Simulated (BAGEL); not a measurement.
**OF2 (oxygen difluoride) at HF/STO-3G (density fitting with cc-pvqz-jkfit)**

What is the vertical singlet–triplet gap of OF2 (oxygen difluoride) at HF/STO-3G (density fitting with cc-pvqz-jkfit)? 

Program for the calculation: BAGEL 1.2.2.

2 further runs of the same task are left out: 2 that didn't finish.

## 1. The molecule

OF2 has 3 atoms, charge 0, and is taken as a singlet. SMILES: `FOF`. The coordinates come from a PBE0-D4/def2-TZVP relaxation.

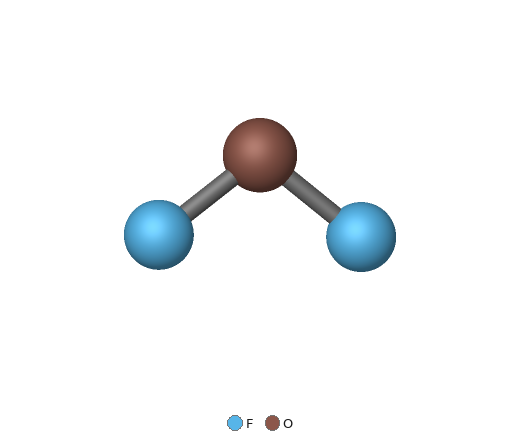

The structure, seen from a chosen angle (fluorine blue, oxygen brown).

## 2. A single-point energy at HF/STO-3G (density fitting with cc-pvqz-jkfit)

The input, calc.json:

```json
{ "bagel": [

{
  "title": "molecule",
  "basis": "sto-3g",
  "df_basis": "cc-pvqz-jkfit",
  "angstrom": true,
  "geometry": [
    { "atom": "F", "xyz": [    0.953290,   -0.339960,    0.488270 ] },
    { "atom": "O", "xyz": [    0.000520,    0.563910,    0.062040 ] },
    { "atom": "F", "xyz": [   -0.953810,   -0.223960,   -0.550310 ] }
  ]
},
{
  "title": "hf"
},
{
  "title": "print",
  "file": "orbitals.molden",
  "orbitals": true
}

]}
```

Launch:

```sh
$ BAGEL_NUM_THREADS=1 BAGEL calc.json > calc.out
```

Standard output:

```text
* using 1 threads per process

  ===============================================================
  ===============================================================

  *** Geometry ***

  { "atom" : "F", "xyz" : [      1.801457,     -0.642431,      0.922697 ] },
  { "atom" : "O", "xyz" : [      0.000983,      1.065635,      0.117239 ] },
  { "atom" : "F", "xyz" : [     -1.802440,     -0.423223,     -1.039935 ] },

  Number of auxiliary basis functions:      318

  Since a DF basis is specified, we compute 2- and 3-index integrals:
    o Being stored without compression. Storage requirement is 0.001 GB

  Number of basis functions:       15
  Number of electrons      :       26

    * METHOD: MOLECULE                             0.06

  *** RHF ***

  === Nuclear Repulsion ===
    74.8993263290

      * DIIS with orbital gradients will be used.

  === RHF iteration (sto-3g) ===
      0       -269.73098789          0.03329253           0.00
      1       -269.78991424          0.01096503           0.00
      2       -269.79560257          0.00177470           0.00
      3       -269.79600711          0.00027310           0.00
      4       -269.79601653          0.00006639           0.00
      5       -269.79601719          0.00001202           0.00
      6       -269.79601720          0.00000089           0.00
      7       -269.79601720          0.00000028           0.00
      8       -269.79601720          0.00000010           0.00
      9       -269.79601720          0.00000001           0.00
    * SCF iteration converged.

    * Permanent dipole moment:
           (    0.000076,     0.085101,     0.009361) a.u.

    * METHOD: HF                                   0.05

    * METHOD: PRINT                                0.00

  ===============================================================
```

Run time: 0.27 s. Hardware: 1 thread of Arm Neoverse V2, shared host.

## 3. The triplet

The input, job.json:

```json
{ "bagel" : [

{
  "title" : "molecule",
  "basis" : "sto-3g",
  "df_basis" : "cc-pvqz-jkfit",
  "angstrom" : true,
  "geometry" : [
    { "atom" : "F", "xyz" : [    0.953290,   -0.339960,    0.488270 ] },
    { "atom" : "O", "xyz" : [    0.000520,    0.563910,    0.062040 ] },
    { "atom" : "F", "xyz" : [   -0.953810,   -0.223960,   -0.550310 ] }
  ]
},
{ "title" : "uhf", "nopen" : 2 },
{ "title" : "print", "file" : "orbitals.molden", "orbitals" : true }

]}
```

Launch:

```sh
$ BAGEL_NUM_THREADS=1 BAGEL job.json > job.out
```

Standard output:

```text
* using 1 threads per process

  ===============================================================
  ===============================================================

  *** Geometry ***

  { "atom" : "F", "xyz" : [      1.801457,     -0.642431,      0.922697 ] },
  { "atom" : "O", "xyz" : [      0.000983,      1.065635,      0.117239 ] },
  { "atom" : "F", "xyz" : [     -1.802440,     -0.423223,     -1.039935 ] },

  Number of auxiliary basis functions:      318

  Since a DF basis is specified, we compute 2- and 3-index integrals:
    o Being stored without compression. Storage requirement is 0.001 GB

  Number of basis functions:       15
  Number of electrons      :       26

    * METHOD: MOLECULE                             0.06

  *** Open-shell HF ***

  === Nuclear Repulsion ===
    74.8993263290

      * DIIS with orbital gradients will be used.

  === UHF iteration (sto-3g) ===
      0       -269.51484369          0.05715402           0.01
      1       -269.57296567          0.02383972           0.01
      2       -269.58840797          0.01245183           0.01
      3       -269.59369760          0.00644467           0.01
      4       -269.60480534          0.00148127           0.01
      5       -269.60498326          0.00088137           0.01
      6       -269.60508120          0.00032789           0.01
      7       -269.60508539          0.00014685           0.01
      8       -269.60509002          0.00004048           0.01
      9       -269.60509022          0.00001681           0.01
     10       -269.60509033          0.00000380           0.01
     11       -269.60509033          0.00000310           0.01
     12       -269.60509033          0.00000303           0.01
     13       -269.60509033          0.00000303           0.01
     14       -269.60509033          0.00000304           0.01
     15       -269.60509033          0.00000304           0.01
     16       -269.60509033          0.00000302           0.01
     17       -269.60509033          0.00000304           0.01
     18       -269.60509033          0.00000297           0.01
     19       -269.60509033          0.00000278           0.01
     20       -269.60509032          0.00000252           0.01
     21       -269.60509032          0.00000226           0.01
     22       -269.60509031          0.00000185           0.01
     23       -269.60509031          0.00000097           0.01
     24       -269.60509030          0.00000039           0.01
     25       -269.60509030          0.00000017           0.01
     26       -269.60509030          0.00000009           0.01
     27       -269.60509030          0.00000005           0.01
     28       -269.60509030          0.00000003           0.01
     29       -269.60509030          0.00000003           0.01
     30       -269.60509030          0.00000002           0.01
     31       -269.60509030          0.00000002           0.01
     32       -269.60509030          0.00000002           0.01
     33       -269.60509030          0.00000002           0.01
     34       -269.60509030          0.00000001           0.01
     35       -269.60509030          0.00000001           0.01
    * SCF iteration converged.

    * S^2 (UHF) is 2.1187

    * Permanent dipole moment:
           (   -0.000128,    -0.308874,    -0.033895) a.u.

    * METHOD: UHF                                  0.25

    * METHOD: PRINT                                0.00

  ===============================================================
```

It took 0.47 s on 1 thread of Arm Neoverse V2, shared host.

## 4. What came out

At HF/STO-3G (density fitting with cc-pvqz-jkfit):

| quantity | value |
| --- | --- |
| singlet: total energy | -269.79602 Eh |
| singlet: dipole moment | 0.22 D |
| singlet: HOMO energy | -10.96 eV |
| singlet: LUMO energy | 10.53 eV |
| singlet: HOMO–LUMO gap | 21.49 eV |
| triplet: total energy | -269.60509 Eh |
| triplet: dipole moment | 0.79 D |
| triplet: ⟨S²⟩ | 2.119 |
| vertical energy of the triplet above the singlet | 5.195 eV |

**Reading.** At this shape the triplet lies 5.20 eV (501 kJ/mol) above the singlet. In a minimal basis such a difference can be off by several eV, whatever the method. ⟨S²⟩ (triplet) is 2.12 where a pure triplet has 2.00: the reference is spin-contaminated.
